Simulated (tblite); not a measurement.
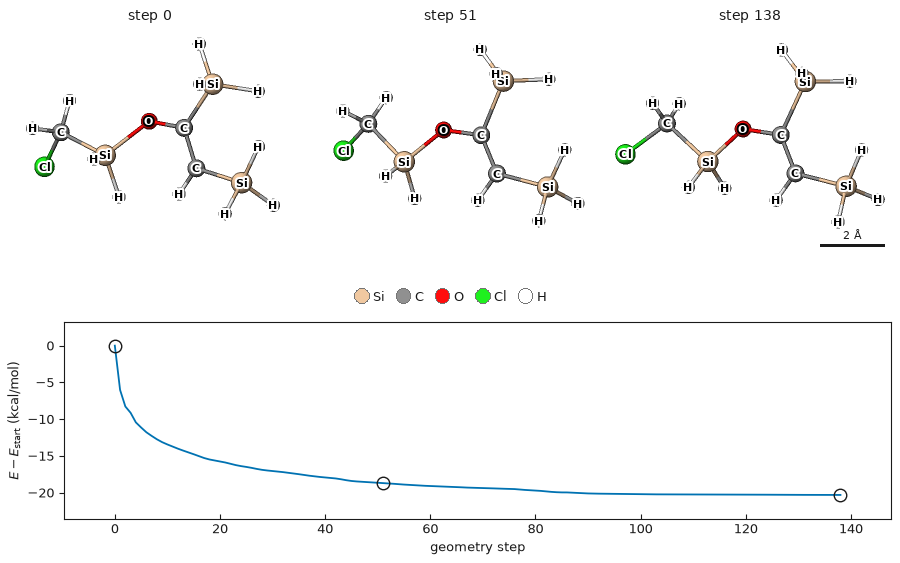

Frames of a relaxation of C$_{3}$H$_{11}$ClOSi$_{3}$, marked on the history of the run. A ball-and-stick model, seen at a tilt.

These are results of tblite, GFN2-xTB geometry optimisation, gas phase, not measurements. 

What happens along the run?

An H atom moves most after the best rigid fit: 1.11 Å. By element the largest moves are H 1.11 Å, Cl 0.98 Å, O 0.53 Å, C 0.42 Å, Si 0.31 Å. Among the contacts that change: Si–Si 3.266 → 3.633 Å, O–Si 1.757 → 1.620 Å, C–Si 1.839 → 1.897 Å, C–Si 1.829 → 1.871 Å. Bond angles that change, for instance: Si–C–O 122.6° → 109.4°, C–O–Si 120.8° → 132.8°, O–Si–C 109.6° → 101.5°. Among other motions, groups turn about C–Si by about 65°, C–O by about 40°. The energy falls by 20.3 kcal/mol in 138 geometry steps. The run took 2.8 s on 1 thread of Arm Neoverse N1, on a shared host. From step 0 to 51: an H atom moves most (0.72 Å), energy −18.7 kcal/mol. From step 51 to 138: the Cl atom moves most (0.89 Å), energy −1.63 kcal/mol.

| step | E − E(0), kcal/mol |
| --- | --- |
| 0 | 0.00 |
| 1 | -6.03 |
| 2 | -8.28 |
| 3 | -9.13 |
| 4 | -10.44 |
| 5 | -11.13 |
| 6 | -11.78 |
| 7 | -12.27 |
| 8 | -12.74 |
| 9 | -13.13 |
| 10 | -13.44 |
| 17 | -15.29 |
| 23 | -16.25 |
| 30 | -17.05 |
| 37 | -17.69 |
| 44 | -18.30 |
| 50 | -18.64 |
| 57 | -18.99 |
| 64 | -19.19 |
| 71 | -19.38 |
| 77 | -19.57 |
| 84 | -19.94 |
| 91 | -20.12 |
| 98 | -20.20 |
| 104 | -20.23 |
| 111 | -20.25 |
| 118 | -20.26 |
| 125 | -20.28 |
| 131 | -20.30 |
| 138 | -20.31 |
